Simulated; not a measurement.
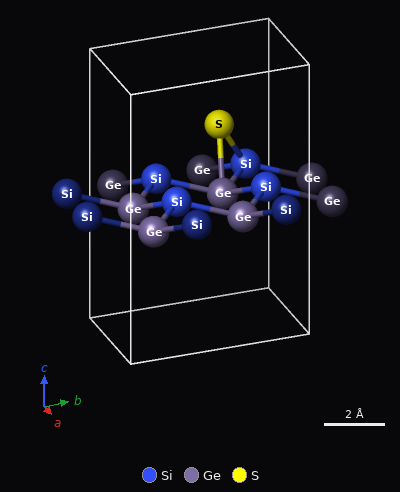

Figure 1. The structure as given in the input (ball-and-stick view of the cell of the calculation, with the vacuum cut short, seen slightly off an axis; neighbours outside the cell are drawn fainter). Near neighbours in the crystal (not all of them lie inside the picture): Si has 3 Ge at 2.34 Å; Si has 3 Ge at 2.34 Å and 1 S at 2.39 Å; Ge has 3 Si at 2.34 Å; Ge has 1 S at 2.33 Å and 3 Si at 2.34 Å; S has 1 Ge at 2.33 Å and 1 Si at 2.39 Å.

Run report: Ge4Si4S, single-point calculation

System: Ge4Si4S (slab, 9 atoms in the cell).
Method: DFT, PBE, dispersion d3bj, plane waves, PAW, PAW set soft_1, spin-polarised.

Figures and captions count atoms from 1; the log counts them from 0 in places.

## What the program printed
```
Engine: dft, x86_64-unknown-linux-gnu
Pseudopotentials: kind: paw
Pseudopotential: Si, paw, valence charge 4, recommended cutoff 420 eV (normal), [file]
Pseudopotential: Ge, paw, valence charge 14, recommended cutoff 420 eV (normal), [file]
Pseudopotential: S, paw, valence charge 6, recommended cutoff 420 eV (normal), [file]
Functional definition: PBE
  parameter kappa = 0.804
  parameter beta = 0.06672455060314922
  exchange = pbe_x(kappa = kappa, mu = beta*pi^2/3)
  correlation = pbe_c(beta = beta)
Crystal: 9 atoms, lattice volume = 856.662 Å³
Basis set: ecut = 420 eV, 16715 PW (Γ), exchange–correlation on 108×108×216 points (8 copies of the dense FFT grid, shifted against one another)
Bands: 49, of which v1, the nominal top of the filled ones, is band 39 counted from 1 (38 counted from 0)
Symmetry: 1 space group operations
k-points: 20 of 36 (time reversal used)
Non-local potential: Si, projectors of the file, l = 0: 2, l = 1: 2, l = 2: 1
Non-local potential: Ge, projectors of the file, l = 0: 2, l = 1: 2, l = 2: 3, l = 3: 1
Non-local potential: S, projectors of the file, l = 0: 2, l = 1: 2, l = 2: 1
PAW form: soft (Blöchl's): semilocal exchange-correlation on the pseudo side does not see the compensation charge
PAW one-centre angular grid: Si, 110 points (default); XC on 64 Gauss nodes
PAW one-centre angular grid: Ge, 590 points (default); XC on 64 Gauss nodes
PAW one-centre angular grid: S, 110 points (default); XC on 64 Gauss nodes
Initial density: superposition of atomic densities (neutral atoms: chi_scale 0, normalization atom)
Starting moments: Σ|m| = 2 μB on 1 of 9 sites
Initial wavefunctions: pseudopotential atomic-orbital guess
Functional: x = pbe(κ = 0.804, μ = 0.2195149727645171), c = pbe(β = 0.06672455060314922)
iter 1 solved again at ethr=3.92e-3 eV; its pass at ethr=1.00e-1 eV (dr2=3.06e0 eV) is discarded
SCF iter   1: F=—  HF=-20622.271127 eV  |F-HF|=—  |Δ(HF+E_count)|=         —  Δρ=1.35e-2 (↑1.08e-2 ↓1.35e-2)  dr2=3.23e0  dr2_m=5.34e-1  M=0.056 μB ∫|m|=0.610 μB  β_m=0.30  ethr=3.92e-3  p=-0.000 e·Å  D=-1.13e-6 V/Å  ΔV_dip=0.00 eV  dr2_dipole=2.47e-2  V_vac-E_F(+/−)=5.97/5.97 eV  ⟨swp⟩=8.9  Hψ=11058  notcnv=3
efield: sawtooth ramp at fractional position 0.7981 (placed from the atoms, in the widest stretch of the axis that holds none; the zero of the levels goes with the place), width 0.0400; the density the first Hamiltonian is built on has a dipole p = -0.000 e·Å; the dipole correction subtracts the counter field D = -1.13e-6 V/Å, which shifts the + side's vacuum level by +0.00 eV against the − side's; the planar-averaged density in the ramp window peaks in size at 1.3e-6 e/Å³
preconditioner: auto → Resta (q_TF=auto, 1.830 Å⁻¹)  ε∞=2.1  [insulator: Δε(μ)=0.068 eV  Ē_g=7.368 eV  σ=0.025 eV  W_gap=0.66  n_scr=92 (ndim 8)  ℏωp=7.6 eV  f_vac=0.658  D(μ)=1.74/eV (n_scr^D=2)  ε∞_Penn≈2.1  vacuum switching on, ρ_ref=3.9e-3 e/Å³]
spin=Collinear: Resta preconditioning applied to the charge; magnetization (m = ρ↑ − ρ↓) channel mixes plain (no charge-response kernel on spin).
SCF iter   2: F=—  HF=-20622.104988 eV  |F-HF|=—  |Δ(HF+E_count)|=   1.66e-1  Δρ=9.19e-3 (↑8.38e-3 ↓9.19e-3)  dr2=1.52e0  dr2_m=2.92e-1  M=0.043 μB ∫|m|=0.513 μB  β_m=0.30  ethr=3.92e-3  p=-0.083 e·Å  D=-1.75e-2 V/Å  ΔV_dip=0.28 eV  dr2_dipole=8.99e-6  V_vac-E_F(+/−)=5.82/5.54 eV  ⟨swp⟩=3.5  Hψ=4028  notcnv=0  defer=4  κ⁻¹=1.0e0(r=1)
SCF iter   3: F=—  HF=-20621.939354 eV  |F-HF|=—  |Δ(HF+E_count)|=   1.66e-1  Δρ=5.24e-3 (↑5.24e-3 ↓5.07e-3)  dr2=1.65e-1  dr2_m=1.67e-1  M=0.012 μB ∫|m|=0.423 μB  β_m=0.30  ethr=1.94e-3  p=-0.087 e·Å  D=-1.83e-2 V/Å  ΔV_dip=0.29 eV  dr2_dipole=1.06e-3  V_vac-E_F(+/−)=5.30/5.01 eV  ⟨swp⟩=5.9  Hψ=5047  notcnv=0  defer=62  κ⁻¹=1.5e-1(r=2)
SCF iter   4: F=—  HF=-20622.014719 eV  |F-HF|=—  |Δ(HF+E_count)|=   7.54e-2  Δρ=3.70e-3 (↑3.70e-3 ↓3.54e-3)  dr2=2.62e-2  dr2_m=9.68e-2  M=0.002 μB ∫|m|=0.339 μB  β_m=0.30  ethr=2.12e-4  p=-0.111 e·Å  D=-2.35e-2 V/Å  ΔV_dip=0.38 eV  dr2_dipole=9.78e-4  V_vac-E_F(+/−)=5.15/4.78 eV  ⟨swp⟩=6.2  Hψ=5343  notcnv=0  defer=63  κ⁻¹=1.0e-2(r=3)
SCF iter   5: F=—  HF=-20622.067179 eV  |F-HF|=—  |Δ(HF+E_count)|=   5.25e-2  Δρ=2.75e-3 (↑2.75e-3 ↓2.63e-3)  dr2=3.83e-3  dr2_m=5.60e-2  M=0.000 μB ∫|m|=0.271 μB  β_m=0.30  ethr=3.36e-5  p=-0.145 e·Å  D=-3.05e-2 V/Å  ΔV_dip=0.49 eV  dr2_dipole=4.10e-5  V_vac-E_F(+/−)=5.17/4.68 eV  ⟨swp⟩=5.7  Hψ=5026  notcnv=0  defer=59  κ⁻¹=1.3e-3(r=4)
SCF iter   6: F=—  HF=-20622.097802 eV  |F-HF|=—  |Δ(HF+E_count)|=   3.06e-2  Δρ=2.10e-3 (↑2.00e-3 ↓2.10e-3)  dr2=1.19e-3  dr2_m=3.28e-2  M=0.000 μB ∫|m|=0.216 μB  β_m=0.30  ethr=4.91e-6  p=-0.145 e·Å  D=-3.05e-2 V/Å  ΔV_dip=0.49 eV  dr2_dipole=4.00e-5  V_vac-E_F(+/−)=5.16/4.67 eV  ⟨swp⟩=5.1  Hψ=5177  notcnv=0  defer=34  κ⁻¹=1.6e-4(r=5)
SCF iter   7: F=—  HF=-20622.115162 eV  |F-HF|=—  |Δ(HF+E_count)|=   1.74e-2  Δρ=1.61e-3 (↑1.61e-3 ↓1.52e-3)  dr2=4.86e-4  dr2_m=1.93e-2  M=0.000 μB ∫|m|=0.175 μB  β_m=0.30  ethr=1.52e-6  p=-0.149 e·Å  D=-3.15e-2 V/Å  ΔV_dip=0.51 eV  dr2_dipole=2.00e-5  V_vac-E_F(+/−)=5.16/4.65 eV  ⟨swp⟩=4.8  Hψ=4643  notcnv=0  defer=27
Mixer restart at iter 7: flushing history
spin-set hold released at iteration 7 (site moments contracting): the magnetisation degrees of freedom join the quasi-Newton model from the next iteration; the mixer history was flushed
SCF iter   8: F=—  HF=-20622.125193 eV  |F-HF|=—  |Δ(HF+E_count)|=   1.00e-2  Δρ=1.21e-3 (↑1.21e-3 ↓1.21e-3)  dr2=1.48e-4  dr2_m=1.14e-2  M=0.000 μB ∫|m|=0.141 μB  ethr=6.24e-7  p=-0.147 e·Å  D=-3.10e-2 V/Å  ΔV_dip=0.50 eV  dr2_dipole=5.94e-6  V_vac-E_F(+/−)=5.15/4.65 eV  ⟨swp⟩=4.5  Hψ=4476  notcnv=0  defer=21
Mixer restart at iter 8: flushing history
SCF iter   9: F=—  HF=-20622.140253 eV  |F-HF|=—  |Δ(HF+E_count)|=   1.51e-2  Δρ=1.59e-4 (↑1.31e-4 ↓1.59e-4)  dr2=5.35e-5  dr2_m=1.64e-4  M=0.000 μB ∫|m|=0.028 μB  ethr=1.90e-7  p=-0.147 e·Å  D=-3.11e-2 V/Å  ΔV_dip=0.50 eV  dr2_dipole=9.66e-6  V_vac-E_F(+/−)=5.15/4.65 eV  ⟨swp⟩=6.2  Hψ=6553  notcnv=0  defer=14
iter 10 solved again at ethr=6.13e-9 eV; its pass at ethr=6.86e-8 eV (dr2=4.78e-6 eV) is discarded
SCF iter  10: F=—  HF=-20622.140568 eV  |F-HF|=—  |Δ(HF+E_count)|=   3.16e-4  Δρ=1.08e-5 (↑1.08e-5 ↓9.08e-6)  dr2=5.28e-6  dr2_m=5.22e-7  M=0.000 μB ∫|m|=0.004 μB  ethr=6.13e-9  p=-0.149 e·Å  D=-3.15e-2 V/Å  ΔV_dip=0.51 eV  dr2_dipole=4.77e-7  V_vac-E_F(+/−)=5.16/4.65 eV  ⟨swp⟩=3.3  Hψ=8424  notcnv=0
SCF iter  11: F=—  HF=-20622.140569 eV  |F-HF|=—  |Δ(HF+E_count)|=   7.76e-7  Δρ=1.40e-6 (↑1.31e-6 ↓1.40e-6)  dr2=1.18e-7  dr2_m=5.74e-9  M=0.000 μB ∫|m|=0.001 μB  ethr=6.13e-9  p=-0.149 e·Å  D=-3.14e-2 V/Å  ΔV_dip=0.50 eV  dr2_dipole=5.14e-9  V_vac-E_F(+/−)=5.16/4.65 eV  ⟨swp⟩=3.1  Hψ=3999  notcnv=0
SCF iter  12: F=—  HF=-20622.140569 eV  |F-HF|=—  |Δ(HF+E_count)|=   3.80e-8  Δρ=4.28e-7 (↑4.28e-7 ↓4.16e-7)  dr2=5.39e-9  dr2_m=8.37e-10  M=0.000 μB ∫|m|=0.000 μB  ethr=1.51e-10  p=-0.149 e·Å  D=-3.14e-2 V/Å  ΔV_dip=0.50 eV  dr2_dipole=2.04e-10  V_vac-E_F(+/−)=5.16/4.65 eV  ⟨swp⟩=4.2  Hψ=5226  notcnv=0
Mixer restart at iter 12: flushing history
iteration 13: the input's own smearing fills from here on; a Gaussian of 0.025 eV has filled iterations ahead of it
SCF iter  13: F=—  HF=-20622.140569 eV  |F-HF|=—  |Δ(HF+E_count)|=         —  Δρ=1.07e-7 (↑1.02e-7 ↓1.07e-7)  dr2=6.74e-10  dr2_m=2.60e-11  M=-0.000 μB ∫|m|=0.000 μB  β_m=0.30  ethr=6.91e-12  p=-0.149 e·Å  D=-3.14e-2 V/Å  ΔV_dip=0.50 eV  dr2_dipole=4.15e-11  V_vac-E_F(+/−)=5.16/4.65 eV  ⟨swp⟩=4.0  Hψ=5531  notcnv=0
SCF iter  14: F=-20622.140569 eV  HF=-20622.140569 eV  |F-HF|=4.00e-11  |Δ(HF+E_count)|=  2.29e-10  S|Δr|=    0.00e0  Δρ=6.58e-8 (↑6.29e-8 ↓6.58e-8)  dr2=1.04e-10  dr2_m=1.99e-11  M=-0.000 μB ∫|m|=0.000 μB  ethr=1.00e-12  p=-0.149 e·Å  D=-3.14e-2 V/Å  ΔV_dip=0.50 eV  dr2_dipole=5.80e-12  V_vac-E_F(+/−)=5.16/4.65 eV  ⟨swp⟩=3.3  Hψ=4063  notcnv=0
SCF 1 converged in 14 iterations: F = -20622.140569 eV  dr2 = 1.04e-10
  Residual-converged pass: ⟨swp⟩=1.9  Hψ=2079  notcnv=0  max |occ|·‖R‖ = 6.7e-6 eV (tolerance 6.7e-6 eV)  dr2=1.02e-10  dr2_m=2.00e-11  dr2_onsite=2.66e-11  max |Δocc| = 7.1e-16
  greatest PAW one-centre occupation: 0.998 electrons in one spin orbital (limit 2), on the Ge atom at site 5 (counted from 0), in its partial waves of l = 2
```

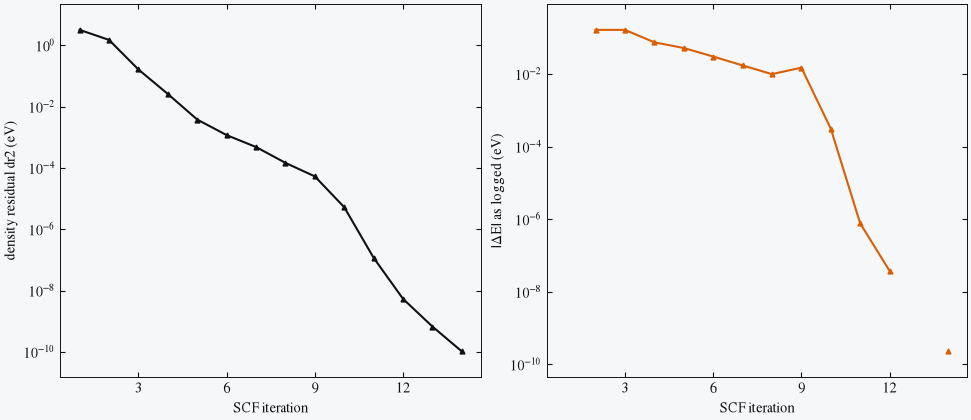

Figure 2. Convergence of the self-consistent field: density residual dr2 and size of the energy change against the SCF iteration. The residual falls at every step.

```
WARN: the starting moments were not kept: the SCF closed with an absolute magnetisation of 4.5e-5 μB, where they sum to 2 μB in size (1 site). That is at most 0.1 of that sum. Measured as dr2_m measures the in/out step, that magnetisation stands 6.5e-11 eV from none, at or under the dr2_threshold of 1.0e-7 eV: it is no larger than a step whose dr2_m would equal this threshold. The system may hold no moment; this SCF shows only that its start led to no more than that. To try another start: raise the starting moments (crystal.atoms[].spin, magnetization.per_species, magnetization.initial_magnetization, or on a non-collinear deck that types none of these the spinor_matrix: blocks that start its atoms; where the total moment is fixed, keep their sum and leave initial_magnetization as it is; typed ones take the place of any that the run laid by itself, positive ones on a crystal's lanthanoids without a Hubbard term where scf.initial_density.shell_occupations: [] is typed) or, if the notice of its spin-set hold's release reads "site moments contracting" or "site moments show no strong build", lengthen the hold (scf.mixing.spin_hold: { on: { confirm: 4 } }). Each may lead to a state that holds a moment. A second SCF, from the converged charge density, with the starting moments and any scf.initial_density.shell_occupations laid on it anew, would have followed, and was not run: the deck does not ask for one (magnetization.retry_lost_moments is false, the default). To let it run, set magnetization.retry_lost_moments: true and run the deck again, where that key's refused combinations let it; where memory then withholds it, that run's warning says so.
this state was not tested for a lower state beside it, because cold or Methfessel-Paxton smearing, or corrected tetrahedra, fill the levels in a way that the test cannot read (fill_not_monotonic; see scf.lower_state_search)
SCF converged after 14 iterations
Magnetization: -0.0000 μB (39.0000 up, 39.0000 down)
Absolute magnetization: 0.0000 μB (∫|ρ↑−ρ↓|, with the PAW one-centre terms)
Spin contamination: 0.0000 ħ² per cell (⟨S²⟩ above its minimum at these occupations)
Per-site moments (μB) at R_I (Å): [(-1.7270855533619727e-6, 0.9647202668936338), (-5.299162193913401e-7, 0.9647202668936339), (-2.7747825697337976e-6, 0.9647202668936339), (-2.620689456902025e-6, 0.9647202668936343), (1.3955391831951134e-6, 0.9647202668936338), (5.05471091079265e-7, 0.960985049798502), (2.205281308993587e-6, 0.9647202668936339), (2.4530563481538495e-6, 0.9647202668936343), (8.221446417805468e-8, 0.960985049798502)]
Free energy (F): -20622.140569 eV
Harris-Foulkes:  -20622.140569 eV  (|F-HF|=4.00e-11)
Internal energy: -20622.140571 eV  (E = F + TS)
E sigma→0 (E₀):  -20622.140569 eV
Entropy (-TS):   0.000002 eV (0.000 meV/atom)
Fermi energy:    -2.253643 eV
Step filling:    the computed levels leave a gap of 0.1456 eV = 5.8 smearing widths at the electron count; against every level under it full and every level over it empty, smearing changes F+E_penalty+E_count by +1.05e-4 meV and its σ→0 estimate by -3.61e-4 meV
Dipole field:    D = -0.031387 V/Å  (p = -0.148592 e·Å, saw-weighted, corrected)
Work function:   Φ+ = 5.1564 eV   Φ− = 4.6515 eV
Levels:          The Fermi level and band energies are counted from a zero that moves with the ramp; work functions are not
--- Per-component energies (eV) ---
  E_band       = -1332.665936
  E_kinetic    = 629.597061
  E_local      = -29409.614634  (includes V_loc(G=0)·N_el)
  E_nonlocal   = 993.164743
  E_hartree    = 14077.228112
  E_xc         = -595.541957
  E_vxc        = -525.551996  (∫ρ·V_xc dr)
  E_paw        = -10702.201900  (= ΣΔE_a)
  E_vpaw       = -1172.701722  (= ΣTr[D̂ρ^β])
  E_aug_tail   = 0.000231  (compensation charges beyond the density's cutoff)
  E_efield     = 0.002332  (sawtooth field / dipole correction)
  E_vefield    = -2.016164  (∫n·V_field dr)
  E_ewald      = 4386.748458
  E_disp       = -1.523017  (pairwise vdW)
  E_smearing   = 0.000002  (= −TS)
  E_closure    = 0.000000  (closes the sum)
  Σ components = -20622.140569   (vs F -20622.140569, Δ=0.00e0)
--- Forces (eV/Å), atoms counted from 1 ---
  atom   1  Si    -0.02031143    -0.20235234     0.07261910
  atom   2  Si     0.44155078    -0.69691063     1.33064060
  atom   3  Si     0.13463501     0.02130837     0.08908640
  atom   4  Si     0.61264096     0.20531573    -0.06129404
  atom   5  Ge     0.03869473     0.29719307    -0.24367757
  atom   6  Ge     0.47034938    -0.16740367    -0.95238718
  atom   7  Ge    -0.23432471    -0.02746249    -0.05141038
  atom   8  Ge    -0.43600422    -0.16101490    -0.18427564
  atom   9  S     -1.00723139     0.73132627     0.00071111
  max |Σ_I F_I| component: 1.24e-5 eV/Å
--- Band table (eV; the first three rows and the last of 40) ---
  k-point 0 ↑: bands = ["-26.6665", "-26.6230", "-26.6043", "-26.5465", "-26.5316", "-26.3900", "-26.3810", "-26.3698", "-26.3678", "-26.3573", "-26.3559", "-26.3486", "-26.3445", "-26.3414", "-26.3370", "-26.3345", "-26.3268", "-26.3140", "-26.3062", "-26.2928", "-15.5811", "-13.0087", "-11.3798", "-11.2627", "-10.9734", "-9.6164", "-9.4637", "-9.3404", "-5.7760", "-5.3683", "-4.9687", "-4.8060", "-4.4287", "-4.0937", "-3.6610", "-3.1818", "-3.0086", "-2.9397", "-2.5815", "-2.1825", "-1.2010", "-1.0779", "-0.7433", "-0.7042", "-0.1495", "0.0503", "0.4769", "1.1203", "1.3469"]
  k-point 1 ↑: bands = ["-26.6665", "-26.6230", "-26.6043", "-26.5464", "-26.5315", "-26.3900", "-26.3810", "-26.3696", "-26.3678", "-26.3575", "-26.3559", "-26.3485", "-26.3445", "-26.3414", "-26.3369", "-26.3346", "-26.3267", "-26.3142", "-26.3061", "-26.2929", "-15.5748", "-12.9642", "-11.5413", "-11.3856", "-11.0547", "-9.4046", "-9.3343", "-8.9987", "-5.8860", "-5.4639", "-5.1419", "-4.8687", "-4.6046", "-4.2020", "-3.6969", "-3.5836", "-3.2454", "-3.1077", "-2.5610", "-1.9475", "-1.0971", "-0.6989", "-0.3859", "-0.1776", "0.0043", "0.2128", "0.5546", "1.1327", "1.4815"]
  k-point 2 ↑: bands = ["-26.6665", "-26.6230", "-26.6043", "-26.5464", "-26.5315", "-26.3900", "-26.3809", "-26.3692", "-26.3677", "-26.3578", "-26.3559", "-26.3484", "-26.3443", "-26.3416", "-26.3364", "-26.3351", "-26.3267", "-26.3146", "-26.3060", "-26.2932", "-15.5619", "-12.8333", "-11.9851", "-11.4662", "-11.1172", "-9.1520", "-9.0726", "-8.1006", "-6.2698", "-5.7948", "-5.4952", "-5.2046", "-4.7995", "-4.3277", "-4.1807", "-3.6205", "-3.4324", "-3.2942", "-2.4920", "-1.7496", "-0.9111", "-0.3260", "-0.0635", "0.1961", "0.5002", "0.9205", "1.1872", "1.4830", "2.0444"]
  k-point 19 ↓: bands = ["-26.6665", "-26.6230", "-26.6043", "-26.5463", "-26.5315", "-26.3898", "-26.3808", "-26.3694", "-26.3681", "-26.3573", "-26.3559", "-26.3483", "-26.3442", "-26.3406", "-26.3372", "-26.3347", "-26.3278", "-26.3146", "-26.3062", "-26.2929", "-15.5525", "-12.7338", "-12.2955", "-11.4255", "-11.0634", "-9.1029", "-8.8980", "-7.3624", "-6.8382", "-6.0572", "-5.9576", "-5.2081", "-4.7230", "-4.4918", "-3.8756", "-3.8244", "-3.5214", "-3.4060", "-2.4343", "-1.2738", "-0.9359", "-0.3976", "-0.3138", "0.0901", "0.6053", "1.2376", "2.2352", "2.4622", "2.5108"]
```

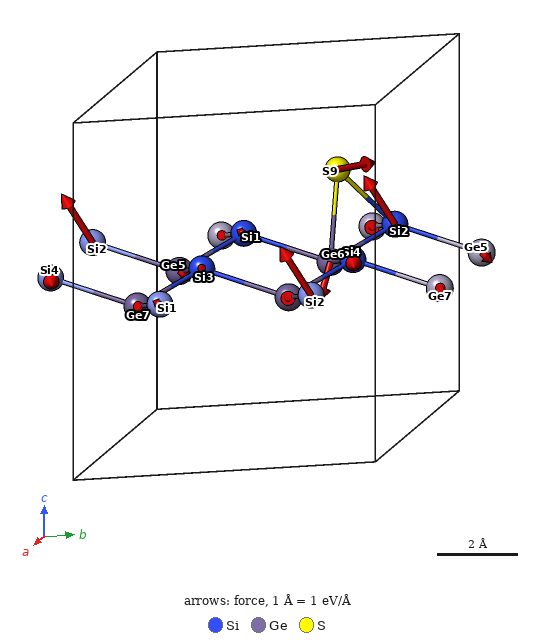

Figure 3. Forces on the atoms as red arrows (ball-and-stick view of the cell of the calculation, with the vacuum cut short, seen slightly off an axis; neighbours outside the cell are drawn fainter; atoms are numbered from 1 in the order of the input). The largest act on Si2 (1.57 eV/Å); S9 (1.24 eV/Å); Ge6 (1.08 eV/Å); Si4 (0.65 eV/Å), among others. The geometry is not a stationary point of this energy.

This output came from the following input.

## Input
```yaml
crystal:
  lattice:
    - [7.8413045371, -1.0e-10, 0.0]
    - [-3.9206522685, 6.790768928, 0.0]
    - [0.0, 0.0, 16.0880080955]
  atoms:
    - { symbol: Si, position: [0.1666666667, 0.3333333333, 0.2851818614] }
    - { symbol: Si, position: [0.1666666667, 0.8333333333, 0.2851818614] }
    - { symbol: Si, position: [0.6666666667, 0.3333333333, 0.2851818614] }
    - { symbol: Si, position: [0.6666666667, 0.8333333333, 0.2851818614] }
    - { symbol: Ge, position: [0.3333333333, 0.1666666667, 0.248632396] }
    - { symbol: Ge, position: [0.3333333333, 0.6666666667, 0.248632396] }
    - { symbol: Ge, position: [0.8333333333, 0.1666666667, 0.248632396] }
    - { symbol: Ge, position: [0.8333333333, 0.6666666667, 0.248632396] }
    - { symbol: S, position: [0.25, 0.6666666667, 0.3876267534], spin: 2.0 }
kpoints:
  mp_grid: { grid: [6, 6, 1] }
hamiltonian:
  xc: pbe
  pseudopotentials: { kind: paw, paw: { folder: soft_1 } }
  dispersion: d3bj
scf:
  occupations: { method: methfessel_paxton, width: 0.025 }
  algorithm: direct_min
output:
  forces: true
  eigenvalues: true
magnetization:
  spin_polarized: true
efield:
  axis: 3
  dipole_correction: true
  ramp_width: 0.04
```

Launch command:
```bash
dft run input.yaml --threads 2 --pin off --max-ram 6144MiB --backend cpu --events-out ev --progress --plain --runs-dir out
```

## Summary

```json
{"quantity": "outcome", "value": "converged"}
{"quantity": "electrons treated", "value": "78"}
{"quantity": "free energy", "value": "−20622.1406 eV"}
{"quantity": "Fermi energy", "value": "−2.254 eV"}
{"quantity": "gap on the k-point mesh", "value": "0.15 eV"}
{"quantity": "net moment of the cell", "value": "0.00 μB"}
{"quantity": "integrated absolute moment", "value": "0.00 μB"}
{"quantity": "largest force (length of the vector)", "value": "1.566 eV/Å"}
{"quantity": "hardware", "value": "2 threads of AMD EPYC (Zen 5), 32 GiB of memory available, shared host"}
{"quantity": "wall time", "value": "1.7 min (CPU time 3.3 min)"}
{"quantity": "peak memory", "value": "3 GiB"}
```

## Notes

Settings chosen away from the usual ones: scf.occupations.method set to methfessel_paxton (from gaussian); scf.occupations.width set to 0.025 (from 0.1); scf.algorithm set to direct_min; basis.ecutwfc removed. Warnings of the run: some starting moments were not kept; the state was not tested for a lower one.
